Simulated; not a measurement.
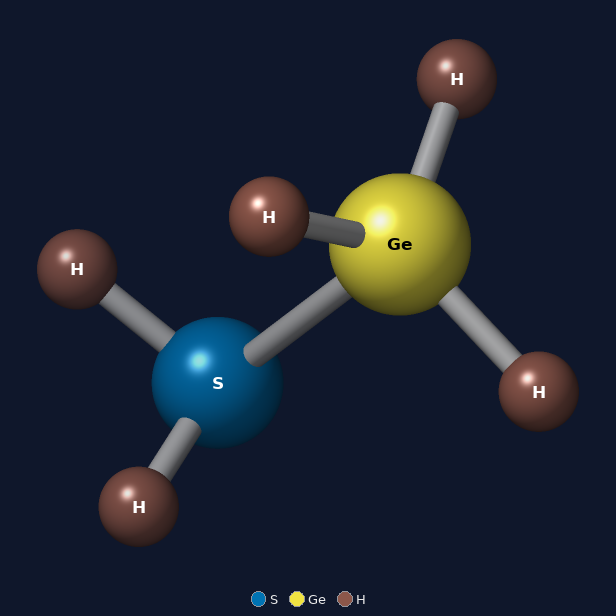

Charge +1, singlet. The geometry was computed by an optimisation with PBE0-D4/def2-TZVP. No frequency run is at hand to confirm it as a minimum. Method: RKS PBE-D4/def2-TZVPP.

What does the calculation give?

The species is GeH₅S⁺ (`[SH2+][GeH3]`).
- dispersion correction: −8.9 kJ/mol

A run of the PBE-D4/def2-TZVPP calculation behind this (7 atoms in its input) needed 5 s of wall time on 2 threads of AMD EPYC. The host was shared, and the program was a development build.
